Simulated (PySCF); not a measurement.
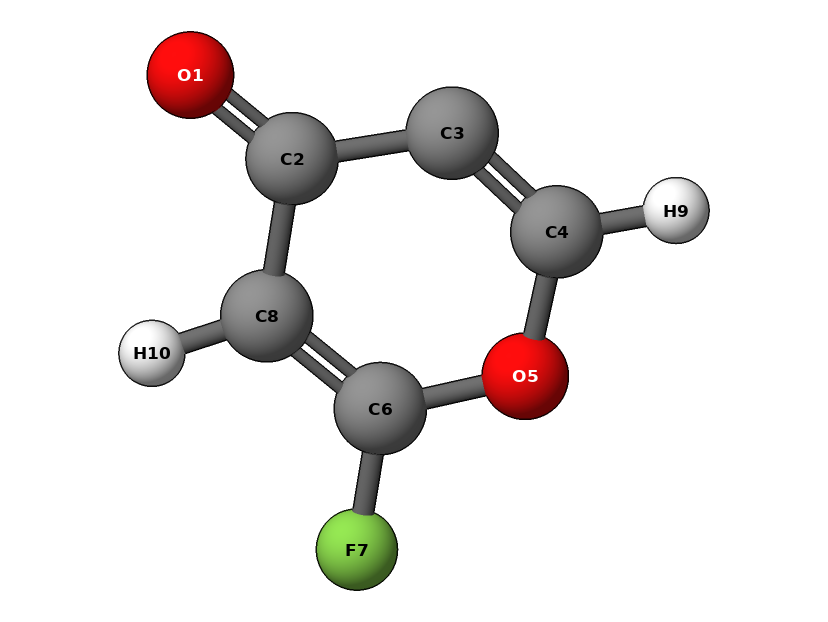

The questions are on Mulliken spin populations. Charge 0, doublet. The computed structure is the end point of a GFN2-xTB optimisation. No frequency run is at hand to confirm it as a minimum. Method: UKS B3LYP, pcH-1 on C F H O, non-relativistic (PySCF 2.14.0).

Give the Mulliken spin populations atom by atom.

```tsv
atom	value (e)
O1	0.02
C2	−0.02
C3	0.98
C4	−0.09
O5	0.04
C6	−0.01
F7	0.00
C8	0.05
H9	0.02
H10	0.01
```

Mulliken values depend strongly on the basis set.

The PySCF run behind this (10 atoms in its input) needed 32 s of wall time on one thread of Arm Neoverse V2, with a peak memory of 0.86 GiB. The host was shared, so the time is rough.
